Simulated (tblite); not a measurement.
## Geometry relaxation of GeH$_{3}$BrO$_{3}$

- system: GeH$_{3}$BrO$_{3}$, SMILES [OH][Ge]([OH])([OH])[Br]
- method: GFN2-xTB geometry optimisation, gas phase (tblite 0.8.0)

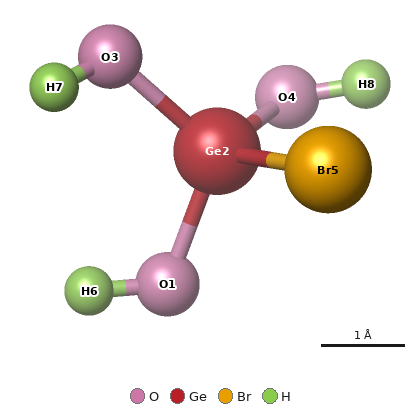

Fig. 1: The input geometry (ball-and-stick view, seen at a tilt; atoms are numbered from 1 in the order of the input). Sticks mark near contacts. Bond lengths as drawn: Br–Ge 2.32 Å, Ge–O 1.77 to 1.79 Å and H–O 0.98 to 0.99 Å.

## Results in brief

```tsv
quantity	value
outcome	converged
total energy	−540.7080 eV
hardware	1 CPU thread, shared host
wall time	1 s
peak memory	0.18 GiB
```

## The input
```
{"job": {"kind": "relax", "xc": "GFN2-xTB", "basis": "xTB"}, "charge": 0, "multiplicity": 1}
O     -0.963720    -1.372940     0.314707
Ge     0.159554    -0.016017     0.091748
O     -0.496823     1.279938    -0.949254
O      1.627033    -0.624689    -0.684822
Br     0.545349     0.920536     2.181474
H     -1.843014    -1.169026    -0.054629
H     -1.430384     1.526905    -0.740486
H      2.441041    -0.558144    -0.148076
```

The first line tells a small driver script what to run in tblite; the rest is the geometry in Å.

Launch command:
```bash
OMP_NUM_THREADS=1 python <driver script> task.json out
```

## What the program printed
```
step      E/eV     max force
  0    -540.35272    1.341
  1    -540.42082    0.837
  2    -540.46386    0.773
  3    -540.50218    0.508
  4    -540.50604    0.295
  5    -540.50973    0.146
  6    -540.51101    0.164
  7    -540.51536    0.215
  8    -540.51733    0.156
  9    -540.51837    0.098
 10    -540.51894    0.094
 11    -540.51991    0.117
 12    -540.52143    0.179
 13    -540.52356    0.193
 14    -540.52555    0.148
 15    -540.52686    0.094
 16    -540.52749    0.089
 17    -540.52825    0.128
 18    -540.52942    0.137
 19    -540.53071    0.112
 20    -540.53173    0.130
 21    -540.53299    0.161
 22    -540.53456    0.225
 23    -540.53944    0.371
 24    -540.54251    0.294
 25    -540.54673    0.283
 26    -540.55008    0.199
 27    -540.55244    0.265
 28    -540.56074    0.431
 29    -540.56780    0.411
 30    -540.57512    0.544
 31    -540.58139    0.278
 32    -540.58479    0.234
 33    -540.58545    0.562
 34    -540.58963    0.314
 35    -540.59263    0.220
 36    -540.60252    0.220
 37    -540.60646    0.320
 38    -540.60758    0.522
 39    -540.61152    0.136
 40    -540.61240    0.110
 41    -540.61407    0.139
 42    -540.61829    0.185
 43    -540.62118    0.161
 44    -540.62569    0.181
 45    -540.62989    0.255
 46    -540.63217    0.209
 47    -540.63484    0.257
 48    -540.63712    0.314
 49    -540.64056    0.299
 50    -540.64518    0.268
 51    -540.65193    0.267
 52    -540.65661    0.413
 53    -540.65802    0.436
 54    -540.66365    0.229
 55    -540.66472    0.347
 56    -540.66590    0.164
 57    -540.66747    0.167
 58    -540.66826    0.184
 59    -540.66903    0.145
 60    -540.66988    0.086
 61    -540.67045    0.090
 62    -540.67057    0.090
 63    -540.67105    0.072
 64    -540.67135    0.081
 65    -540.67286    0.129
 66    -540.67376    0.075
 67    -540.67452    0.092
 68    -540.67516    0.162
 69    -540.67563    0.148
 70    -540.67611    0.081
 71    -540.67662    0.094
 72    -540.67801    0.141
 73    -540.67962    0.220
 74    -540.68008    0.120
 75    -540.68057    0.156
 76    -540.68113    0.147
 77    -540.68162    0.070
 78    -540.68247    0.324
 79    -540.68404    0.181
 80    -540.68570    0.168
 81    -540.68773    0.141
 82    -540.68916    0.228
 83    -540.68257    0.740
 84    -540.69196    0.192
 85    -540.69236    0.086
 86    -540.69299    0.108
 87    -540.69399    0.087
 88    -540.69436    0.099
 89    -540.69498    0.082
 90    -540.69533    0.131
 91    -540.69562    0.074
 92    -540.69593    0.051
 93    -540.69639    0.074
 94    -540.69678    0.087
 95    -540.69774    0.140
 96    -540.69908    0.182
 97    -540.70108    0.227
 98    -540.70306    0.134
 99    -540.70208    0.572
100    -540.70462    0.131
101    -540.70513    0.053
102    -540.70550    0.118
103    -540.70588    0.141
104    -540.70613    0.070
105    -540.70625    0.041
106    -540.70634    0.052
107    -540.70646    0.039
108    -540.70662    0.045
109    -540.70681    0.055
110    -540.70699    0.053
111    -540.70716    0.038
112    -540.70735    0.034
113    -540.70746    0.035
114    -540.70751    0.033
115    -540.70756    0.034
116    -540.70763    0.035
117    -540.70774    0.043
118    -540.70786    0.035
119    -540.70795    0.021
120    -540.70800    0.016
121    -540.70801    0.010
122    -540.70802    0.004
```

## Trajectory as extended XYZ (Å, eV, eV/Å), 26 frames, from step=0 to step=122
```
8
Properties=species:S:1:pos:R:3:forces:R:3 step=0 energy=-540.35272
O    -0.9637   -1.3729    0.3147   -0.4120   0.9190  -0.5520
Ge    0.1596   -0.0160    0.0917    0.2750   0.0230  -0.2640
O    -0.4968    1.2799   -0.9493   -1.0290  -0.4750   0.7170
O     1.6270   -0.6247   -0.6848   -0.0400   0.4340   1.0220
Br    0.5453    0.9205    2.1815    0.0080  -0.2440  -0.4130
H    -1.8430   -1.1690   -0.0546    0.6360  -0.3960   0.3400
H    -1.4304    1.5269   -0.7405    1.1990  -0.1810  -0.3160
H     2.4410   -0.5581   -0.1481   -0.6370  -0.0810  -0.5350
8
Properties=species:S:1:pos:R:3:forces:R:3 step=5 energy=-540.50973
O    -0.9480   -1.3067    0.2839   -0.0230  -0.0480   0.0020
Ge    0.1610   -0.0022    0.0982    0.0200   0.0200  -0.0400
O    -0.5087    1.2191   -0.9197   -0.0090  -0.0320  -0.1120
O     1.5896   -0.5928   -0.6304   -0.0530   0.0600   0.0870
Br    0.5510    0.8936    2.1423    0.0840  -0.0020   0.1190
H    -1.8371   -1.1970   -0.0451   -0.0350  -0.0770  -0.0080
H    -1.3960    1.5328   -0.7501    0.0470   0.0610  -0.0110
H     2.4272   -0.5602   -0.1684   -0.0320   0.0170  -0.0380
8
Properties=species:S:1:pos:R:3:forces:R:3 step=10 energy=-540.51894
O    -0.9508   -1.3102    0.2803    0.0050  -0.0020   0.0480
Ge    0.1480    0.0096    0.1078   -0.0210  -0.0250   0.0400
O    -0.5120    1.2001   -0.9541   -0.0080  -0.0160   0.0290
O     1.5728   -0.5763   -0.6112    0.0220  -0.0290  -0.0580
Br    0.5778    0.8849    2.1666   -0.0190  -0.0230  -0.0470
H    -1.8446   -1.2276   -0.0456    0.0180  -0.0260  -0.0060
H    -1.3757    1.5584   -0.7559    0.0170   0.0870  -0.0310
H     2.4236   -0.5523   -0.1771   -0.0130   0.0360   0.0250
8
Properties=species:S:1:pos:R:3:forces:R:3 step=15 energy=-540.52686
O    -0.9565   -1.3226    0.3194   -0.0220  -0.0300   0.0420
Ge    0.1319   -0.0032    0.1154    0.0070   0.0240  -0.0300
O    -0.5259    1.1705   -0.9637    0.0060   0.0310  -0.0350
O     1.5625   -0.5758   -0.6219   -0.0330   0.0000   0.0650
Br    0.5921    0.8643    2.1694   -0.0360  -0.0020  -0.0560
H    -1.8353   -1.2798   -0.0520    0.0370  -0.0090  -0.0170
H    -1.3339    1.6489   -0.7847    0.0590  -0.0220   0.0700
H     2.4042   -0.5158   -0.1712   -0.0180   0.0090  -0.0390
8
Properties=species:S:1:pos:R:3:forces:R:3 step=20 energy=-540.53173
O    -0.9641   -1.3350    0.3673   -0.0340   0.1090  -0.0630
Ge    0.1103   -0.0086    0.1104    0.0110  -0.0310   0.0450
O    -0.5301    1.1568   -0.9882   -0.1020   0.0160   0.0270
O     1.5407   -0.5829   -0.6107    0.0510  -0.0940  -0.0580
Br    0.5857    0.8534    2.1517   -0.0300   0.0830   0.0570
H    -1.8140   -1.3271   -0.0678    0.0140  -0.0560  -0.0190
H    -1.2783    1.7119   -0.7699    0.0760  -0.0410   0.0330
H     2.3889   -0.4820   -0.1822    0.0150   0.0140  -0.0230
8
Properties=species:S:1:pos:R:3:forces:R:3 step=25 energy=-540.54673
O    -0.9894   -1.2962    0.4094   -0.2260  -0.1260  -0.0470
Ge    0.1116   -0.0209    0.1038    0.0780   0.0600  -0.0100
O    -0.5437    1.1384   -1.0019   -0.1990   0.1350   0.1480
O     1.5337   -0.6597   -0.6108    0.0300   0.0490   0.1880
Br    0.5290    0.9051    2.1342    0.0420   0.0160  -0.0240
H    -1.7810   -1.4008   -0.1186    0.1530   0.0120   0.0080
H    -1.2041    1.7588   -0.6803    0.1710  -0.1160  -0.1280
H     2.3829   -0.4383   -0.2252   -0.0500  -0.0290  -0.1340
8
Properties=species:S:1:pos:R:3:forces:R:3 step=30 energy=-540.57512
O    -1.0751   -1.2901    0.4785   -0.1690  -0.0040  -0.3720
Ge    0.0593   -0.0358    0.1358   -0.0540  -0.0920   0.2300
O    -0.6125    1.0953   -0.9908   -0.1760   0.4180   0.1640
O     1.4874   -0.7280   -0.5076    0.4180   0.0390  -0.0030
Br    0.5236    0.9542    2.1180   -0.0350   0.0140   0.0180
H    -1.6872   -1.5639   -0.2159    0.3480   0.1420   0.2880
H    -1.0204    1.9039   -0.6528    0.1860  -0.3950  -0.2140
H     2.3638   -0.3489   -0.3545   -0.5180  -0.1230  -0.1110
8
Properties=species:S:1:pos:R:3:forces:R:3 step=35 energy=-540.59263
O    -1.0911   -1.2805    0.4751    0.0150  -0.0090  -0.0250
Ge    0.0568   -0.0445    0.1579    0.0090   0.0320   0.0110
O    -0.6207    1.0934   -0.9678    0.1170  -0.0960  -0.0510
O     1.4860   -0.7558   -0.4854    0.0120   0.0050   0.0070
Br    0.5147    0.9776    2.1178   -0.0130  -0.0010   0.0860
H    -1.6530   -1.5764   -0.2404    0.1000   0.0320   0.0210
H    -0.9985    1.9106   -0.6519   -0.0270   0.0490   0.0070
H     2.3449   -0.3379   -0.3947   -0.2120  -0.0120  -0.0570
8
Properties=species:S:1:pos:R:3:forces:R:3 step=40 energy=-540.61240
O    -1.1286   -1.2779    0.4887   -0.0440   0.0060  -0.0220
Ge    0.0283   -0.0451    0.2143   -0.0030   0.0270   0.0260
O    -0.6108    1.0807   -0.9491    0.1080   0.0110   0.0170
O     1.4403   -0.8115   -0.3966   -0.0190   0.0310  -0.0460
Br    0.5012    1.0216    2.1490   -0.0600  -0.0340   0.0490
H    -1.5246   -1.6288   -0.3092    0.0080  -0.0380   0.0840
H    -0.8992    1.9429   -0.6550   -0.0280   0.0060  -0.0470
H     2.2324   -0.2953   -0.5314    0.0360  -0.0080  -0.0620
8
Properties=species:S:1:pos:R:3:forces:R:3 step=45 energy=-540.62989
O    -1.1452   -1.2503    0.5189   -0.1020   0.0420  -0.0390
Ge    0.0263   -0.0260    0.2566    0.0390  -0.0490  -0.0320
O    -0.4901    1.1056   -0.9469    0.0090   0.0510  -0.0530
O     1.3988   -0.8019   -0.4218    0.2390   0.0510   0.0700
Br    0.4387    0.9789    2.2416   -0.0310  -0.0660  -0.0890
H    -1.4712   -1.6816   -0.2718    0.0500  -0.0010   0.0970
H    -0.8915    1.9416   -0.7292   -0.0830   0.0680   0.0600
H     2.1734   -0.2797   -0.6367   -0.1220  -0.0950  -0.0130
8
Properties=species:S:1:pos:R:3:forces:R:3 step=50 energy=-540.64518
O    -1.1709   -1.2048    0.5165   -0.0940  -0.1020  -0.2130
Ge    0.0444   -0.0301    0.2360   -0.0060   0.0390  -0.0960
O    -0.4516    1.1368   -0.9548   -0.0250   0.1570   0.0890
O     1.4294   -0.8282   -0.3954    0.2140   0.1510  -0.0090
Br    0.3844    0.9800    2.2176    0.0520   0.0060   0.0810
H    -1.4551   -1.6939   -0.2590    0.0450   0.0310   0.1920
H    -0.9197    1.9237   -0.6700    0.0290  -0.1260  -0.0870
H     2.1781   -0.2969   -0.6802   -0.2140  -0.1550   0.0440
8
Properties=species:S:1:pos:R:3:forces:R:3 step=55 energy=-540.66472
O    -1.2018   -1.1453    0.4965   -0.0910  -0.0940  -0.1750
Ge    0.0559   -0.0019    0.2506    0.0140   0.0000   0.0190
O    -0.3429    1.1994   -0.9422   -0.1980   0.2550   0.1280
O     1.4463   -0.8281   -0.3276    0.0230   0.0170  -0.0290
Br    0.3558    0.9361    2.2801    0.0160  -0.0080  -0.0420
H    -1.4108   -1.7357   -0.2305    0.0660   0.0930   0.1650
H    -0.9749    1.8905   -0.7168    0.2080  -0.2570  -0.0980
H     2.1114   -0.3284   -0.7994   -0.0380  -0.0060   0.0310
8
Properties=species:S:1:pos:R:3:forces:R:3 step=60 energy=-540.66988
O    -1.2172   -1.1147    0.4796   -0.0760  -0.0030  -0.0410
Ge    0.0656    0.0083    0.2643    0.0000  -0.0040  -0.0220
O    -0.2920    1.2373   -0.9131   -0.0340   0.0250   0.0180
O     1.4530   -0.8304   -0.3066   -0.0440   0.0120   0.0000
Br    0.3475    0.9194    2.3036    0.0270  -0.0010   0.0000
H    -1.3856   -1.7428   -0.2210    0.0370   0.0030   0.0430
H    -1.0048    1.8545   -0.7489    0.0570  -0.0620   0.0000
H     2.0725   -0.3450   -0.8473    0.0330   0.0300   0.0030
8
Properties=species:S:1:pos:R:3:forces:R:3 step=65 energy=-540.67286
O    -1.2512   -1.0871    0.4621    0.0130   0.0320   0.0040
Ge    0.0636    0.0066    0.2668    0.0100   0.0120  -0.0070
O    -0.2721    1.2467   -0.8978    0.0870  -0.0370  -0.0540
O     1.4491   -0.8267   -0.3160   -0.0420  -0.0580   0.0230
Br    0.3585    0.9119    2.3093    0.0210  -0.0210  -0.0090
H    -1.3726   -1.7576   -0.2063    0.0180  -0.0430  -0.0030
H    -1.0101    1.8324   -0.7571   -0.1000   0.0790   0.0220
H     2.0737   -0.3397   -0.8503   -0.0070   0.0370   0.0240
8
Properties=species:S:1:pos:R:3:forces:R:3 step=70 energy=-540.67611
O    -1.2815   -1.0630    0.4395    0.0200  -0.0040  -0.0170
Ge    0.0539    0.0089    0.2613   -0.0030   0.0150  -0.0190
O    -0.2606    1.2571   -0.9039   -0.0440   0.0540   0.0420
O     1.4365   -0.8338   -0.3156   -0.0570  -0.0360  -0.0050
Br    0.3929    0.8885    2.3086   -0.0120   0.0120   0.0070
H    -1.3460   -1.7861   -0.1814    0.0090  -0.0180   0.0230
H    -1.0110    1.8341   -0.7675    0.0310  -0.0190  -0.0180
H     2.0549   -0.3192   -0.8303    0.0560  -0.0030  -0.0130
8
Properties=species:S:1:pos:R:3:forces:R:3 step=75 energy=-540.68057
O    -1.3162   -1.0134    0.3920   -0.0400  -0.1010  -0.1070
Ge    0.0498    0.0202    0.2345    0.0040  -0.0030   0.0410
O    -0.2250    1.3301   -0.8639   -0.1440   0.0580  -0.0170
O     1.4082   -0.8462   -0.3668    0.0170   0.0350  -0.0260
Br    0.4222    0.8396    2.3062    0.0070   0.0080   0.0080
H    -1.3356   -1.8366   -0.0972    0.0660   0.1150   0.0730
H    -1.0524    1.8096   -0.8104    0.1080  -0.0440   0.0100
H     2.0881   -0.3167   -0.7837   -0.0180  -0.0690   0.0170
8
Properties=species:S:1:pos:R:3:forces:R:3 step=80 energy=-540.68570
O    -1.3528   -0.9778    0.3212    0.0240   0.0000  -0.0170
Ge    0.0424    0.0305    0.2288   -0.0300   0.0430  -0.0410
O    -0.2318    1.3627   -0.8476   -0.1520   0.0300   0.0540
O     1.3880   -0.8596   -0.3714    0.0670   0.0840  -0.0690
Br    0.4790    0.8296    2.3028   -0.0390  -0.0190  -0.0110
H    -1.2977   -1.8511   -0.0636    0.0480   0.0250   0.0460
H    -1.0889    1.7916   -0.8131    0.1590  -0.0540  -0.0040
H     2.1008   -0.3393   -0.7465   -0.0760  -0.1080   0.0420
8
Properties=species:S:1:pos:R:3:forces:R:3 step=85 energy=-540.69236
O    -1.3620   -0.9522    0.2561   -0.0160  -0.0380  -0.0300
Ge    0.0321    0.0558    0.2093   -0.0070   0.0100   0.0020
O    -0.2430    1.4276   -0.8042    0.0020  -0.0270  -0.0150
O     1.3448   -0.8691   -0.4078    0.0100  -0.0030  -0.0210
Br    0.5127    0.8061    2.2947   -0.0280  -0.0290   0.0090
H    -1.2404   -1.8640   -0.0077    0.0120   0.0540   0.0660
H    -1.1295    1.7826   -0.8306    0.0030   0.0260   0.0040
H     2.1242   -0.4002   -0.6991    0.0240   0.0080  -0.0140
8
Properties=species:S:1:pos:R:3:forces:R:3 step=90 energy=-540.69533
O    -1.3698   -0.9406    0.2349    0.0210  -0.1060  -0.0740
Ge    0.0253    0.0641    0.1839    0.0450   0.0190   0.0140
O    -0.2566    1.4435   -0.8162   -0.0360  -0.0120   0.0260
O     1.3317   -0.8643   -0.4493   -0.0180   0.0120   0.0180
Br    0.5151    0.7664    2.2898   -0.0130  -0.0020  -0.0320
H    -1.2176   -1.8682    0.0505   -0.0420   0.0760   0.0600
H    -1.1413    1.8071   -0.8254    0.0540  -0.0050   0.0060
H     2.1522   -0.4215   -0.6575   -0.0100   0.0190  -0.0190
8
Properties=species:S:1:pos:R:3:forces:R:3 step=95 energy=-540.69774
O    -1.3654   -0.9350    0.2066   -0.0210  -0.1340  -0.0340
Ge    0.0329    0.0647    0.1794   -0.0840  -0.0400  -0.0660
O    -0.2586    1.4381   -0.8187    0.0200   0.0430   0.0000
O     1.3367   -0.8602   -0.4484    0.0820  -0.0100  -0.0170
Br    0.5025    0.7547    2.2854    0.0140   0.0310   0.0650
H    -1.2313   -1.8757    0.0842   -0.0070   0.1170   0.0510
H    -1.1347    1.8206   -0.8114    0.0280  -0.0140   0.0110
H     2.1570   -0.4208   -0.6665   -0.0310   0.0070  -0.0100
8
Properties=species:S:1:pos:R:3:forces:R:3 step=100 energy=-540.70462
O    -1.3775   -0.9547    0.1686   -0.0010   0.0040  -0.0350
Ge    0.0249    0.0406    0.1692    0.0330   0.0190   0.0520
O    -0.2161    1.4257   -0.8256    0.0620  -0.0310  -0.0050
O     1.3634   -0.8596   -0.4326   -0.1120  -0.0420   0.0540
Br    0.4305    0.7307    2.3031    0.0010  -0.0240  -0.0490
H    -1.2407   -1.9001    0.1699   -0.0020  -0.0140   0.0220
H    -1.0566    1.8740   -0.7774   -0.0680   0.0340   0.0010
H     2.1110   -0.3701   -0.7645    0.0870   0.0540  -0.0400
8
Properties=species:S:1:pos:R:3:forces:R:3 step=105 energy=-540.70625
O    -1.3750   -0.9592    0.1320    0.0050  -0.0140  -0.0080
Ge    0.0229    0.0435    0.1615   -0.0030  -0.0110  -0.0010
O    -0.2130    1.4359   -0.8225   -0.0290   0.0170  -0.0010
O     1.3625   -0.8576   -0.4299    0.0140   0.0030  -0.0110
Br    0.4182    0.7082    2.3012    0.0050  -0.0040   0.0100
H    -1.2366   -1.9015    0.2170   -0.0120   0.0300   0.0080
H    -1.0503    1.8945   -0.7675    0.0290  -0.0290  -0.0040
H     2.1103   -0.3774   -0.7811   -0.0080   0.0070   0.0080
8
Properties=species:S:1:pos:R:3:forces:R:3 step=110 energy=-540.70699
O    -1.3759   -0.9565    0.1035   -0.0120   0.0480  -0.0070
Ge    0.0258    0.0381    0.1475   -0.0040   0.0070   0.0070
O    -0.2166    1.4371   -0.8240    0.0440  -0.0170   0.0050
O     1.3678   -0.8527   -0.4530    0.0460   0.0240  -0.0090
Br    0.4224    0.6837    2.2974    0.0020  -0.0130  -0.0160
H    -1.2635   -1.8915    0.2596    0.0070  -0.0390   0.0100
H    -1.0520    1.8943   -0.7579   -0.0390   0.0090  -0.0050
H     2.1310   -0.3660   -0.7623   -0.0460  -0.0190   0.0150
8
Properties=species:S:1:pos:R:3:forces:R:3 step=115 energy=-540.70756
O    -1.3795   -0.9497    0.0942   -0.0070   0.0090   0.0050
Ge    0.0269    0.0377    0.1496    0.0170   0.0110  -0.0030
O    -0.2073    1.4479   -0.8071   -0.0330   0.0070  -0.0040
O     1.3694   -0.8493   -0.4567   -0.0120  -0.0150   0.0110
Br    0.4379    0.6685    2.2993   -0.0060  -0.0150   0.0060
H    -1.2766   -1.8837    0.2677    0.0050   0.0050   0.0010
H    -1.0629    1.8733   -0.7782    0.0210  -0.0130  -0.0070
H     2.1311   -0.3581   -0.7581    0.0140   0.0100  -0.0100
8
Properties=species:S:1:pos:R:3:forces:R:3 step=120 energy=-540.70800
O    -1.3799   -0.9391    0.0881    0.0040   0.0110   0.0000
Ge    0.0326    0.0407    0.1535   -0.0120   0.0020   0.0060
O    -0.2002    1.4538   -0.7990   -0.0040   0.0060  -0.0010
O     1.3759   -0.8460   -0.4516    0.0150   0.0030  -0.0050
Br    0.4359    0.6417    2.3131   -0.0020   0.0000  -0.0070
H    -1.2852   -1.8697    0.2823   -0.0010  -0.0080   0.0010
H    -1.0667    1.8568   -0.7994    0.0060  -0.0070   0.0030
H     2.1266   -0.3517   -0.7764   -0.0060  -0.0060   0.0020
8
Properties=species:S:1:pos:R:3:forces:R:3 step=122 energy=-540.70802
O    -1.3798   -0.9377    0.0891    0.0020   0.0020  -0.0010
Ge    0.0332    0.0412    0.1541   -0.0020  -0.0030   0.0010
O    -0.1997    1.4544   -0.7982   -0.0010   0.0010  -0.0010
O     1.3769   -0.8463   -0.4501    0.0030   0.0010  -0.0010
Br    0.4353    0.6432    2.3128    0.0000   0.0010   0.0010
H    -1.2857   -1.8692    0.2798   -0.0010  -0.0010   0.0000
H    -1.0678    1.8536   -0.7991    0.0000   0.0000   0.0000
H     2.1266   -0.3526   -0.7777   -0.0010  -0.0010   0.0000
```

Hardware used: one thread of Intel Xeon 6975P-C. The machine was shared with other jobs.
